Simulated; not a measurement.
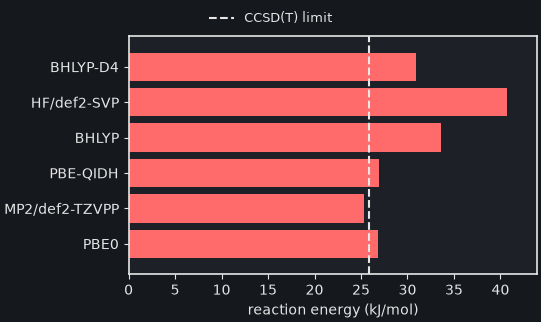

Electronic reaction energy of CH₄Cl₂Ge ([CH3][GeH]([Cl])[Cl]) + H₂S (S) → CH₅ClGeS ([CH3][GeH]([SH])[Cl]) + HCl (Cl) (SMILES in brackets) at several levels (functionals in def2-TZVPP unless a basis is named), isolated molecules at PBE0-D4 triple-zeta geometries, minima by their frequencies, no zero-point or thermal terms. The line is frozen-core CCSD(T) at the basis limit (MP2 extrapolated from triple and quadruple zeta, plus CCSD(T) less MP2 in a smaller set). PBE-QIDH holds a correlation term that converges slowly with the basis, so part of the distance to the limit is basis error. No dispersion term is added to BHLYP, PBE-QIDH and PBE0. The distance of HF/def2-SVP and MP2/def2-TZVPP to the limit includes basis error.

### What do zero-point energy and temperature add?

Zero-point change −0.8 kJ/mol; at 298.15 K and 1 bar the CCSD(T) limit plus thermal terms gives an enthalpy of reaction of 25.8 and a free energy of 27.7 kJ/mol (harmonic PBE0-D4 modes, ideal gas).

### Give the values.

| level | kJ/mol | less CCSD(T) limit |
| --- | --- | --- |
| BHLYP-D4 | 30.9 | 5.1 |
| HF/def2-SVP | 40.7 | 14.9 |
| BHLYP | 33.6 | 7.8 |
| PBE-QIDH | 27.0 | 1.1 |
| MP2/def2-TZVPP | 25.3 | −0.6 |
| PBE0 | 26.9 | 1.0 |
| CCSD(T) limit | 25.8 | 0.0 |

Known limits of this run: no scalar relativity up to krypton; outer-core shells are correlated without core-valence functions, which makes the correlated values less sure.
